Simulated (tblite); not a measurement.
# GeSbH5: polarizability calculation

- system: GeSbH5, SMILES [GeH3][SbH2]
- method: GFN2-xTB, R-SCC (tblite 0.8.0)

The geometry comes from this level: GFN2-xTB.

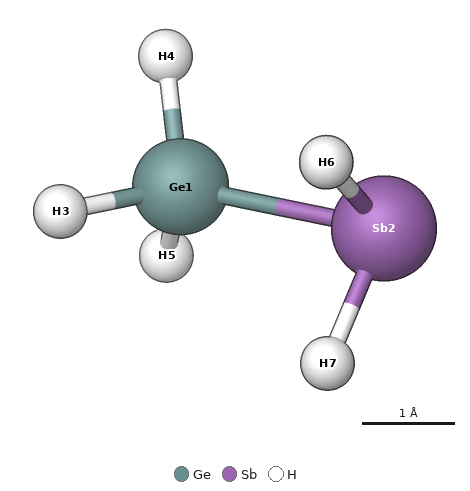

Fig. 1: The input geometry (ball-and-stick view, seen at a tilt; atoms are numbered from 1 in the order of the input). Sticks mark near contacts.

## Input (run.py)
```python
import json
import numpy as np
from tblite.interface import Calculator
from tblite.library import ffi
from tblite.interface import symbols_to_numbers

symbols = list(map(str, np.loadtxt("molecule.xyz", skiprows=2, usecols=0, dtype=str, ndmin=1)))
numbers = np.array(symbols_to_numbers(symbols))
positions = np.loadtxt("molecule.xyz", skiprows=2, usecols=(1, 2, 3), ndmin=2) / 0.5291772

def dipole(field):
    tb = Calculator("GFN2-xTB", numbers, positions, charge=0, uhf=0)
    tb.set("verbosity", 0)
    tb.set("accuracy", 0.01)
    tb.add("electric-field", ffi.new("double[3]", list(field)))
    return tb.singlepoint()

F = 0.001  # field step, atomic units
sp = dipole([0.0, 0.0, 0.0])
alpha = np.array([(dipole(F * v).get('dipole') - dipole(-F * v).get('dipole')) / (2 * F) for v in np.eye(3)])
print(f"E = {sp.get('energy'):.8f} Eh")
print("polarizability tensor (bohr^3)")
for row in alpha:
    print("".join(f"{v:12.4f}" for v in row))
w = np.linalg.eigvalsh((alpha + alpha.T) / 2)
print("principal values", np.round(w, 3), " isotropic %.3f" % w.mean())
out = {k: np.asarray(sp.get(k)).tolist() for k in ("energy", "gradient", "charges", "dipole", "orbital-energies", "orbital-occupations")}
out.update(symbols=symbols, positions=(positions * 0.529177210903).tolist(), alpha=alpha.tolist())
json.dump(out, open("results.json", "w"))
```

## File molecule.xyz
```
7

Ge    -0.477000    -0.537400    -0.494330
Sb     0.727500     1.618330     0.209820
H     -0.448350    -1.760860     0.384850
H     -1.953750    -0.358190    -0.746440
H     -0.012340    -1.088290    -1.819520
H      0.100630     1.429800     1.773220
H      2.063300     0.696610     0.692410
```

Machine: 1 thread of Intel Xeon @ 2.70GHz, 189 GiB of memory available, shared host.

Command:
```bash
python run.py
```

## What the program printed
```
E = -6.67462469 Eh
polarizability tensor (bohr^3)
     82.8564     13.2172      3.5186
     13.2172     96.1526      9.8836
      3.5189      9.8839     75.4629
principal values [ 71.005  75.875 107.591]  isotropic 84.824
```

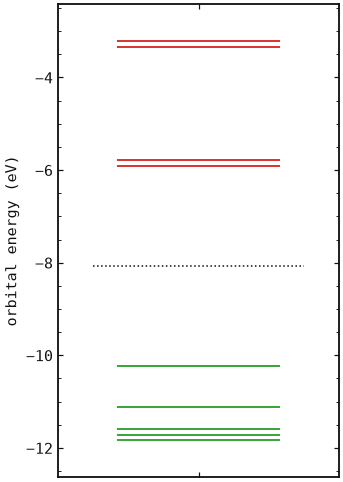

Fig. 2: Orbital energies near the frontier; the dotted line parts filled from empty levels, and levels within 0.02 eV of each other stand side by side. Highest filled −10.24 eV, lowest empty −5.92 eV, 4.32 eV apart.

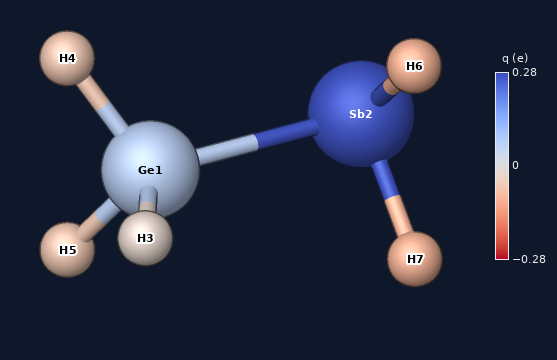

Fig. 3: Mulliken charges, as the colour of each atom (ball-and-stick view, seen at a tilt; atoms are numbered from 1 in the order of the input). By element: Ge +0.06, Sb +0.27 and H −0.10 to −0.02 e.

## Results in brief

```json
{"quantity": "outcome", "value": "converged"}
{"quantity": "total energy", "value": "−6.674625 hartree"}
{"quantity": "basis functions", "value": "23"}
{"quantity": "largest force", "value": "0.024 eV/Å"}
{"quantity": "HOMO", "value": "−10.24 eV"}
{"quantity": "LUMO", "value": "−5.92 eV"}
{"quantity": "dipole moment", "value": "2.37 D"}
{"quantity": "peak memory", "value": "0.067 GiB"}
```

Timing: the tblite run behind this (7 atoms in its input) took 0.27 s of wall time on one thread of Intel Xeon at 2.7 GHz. The machine was shared, so the time is rough.
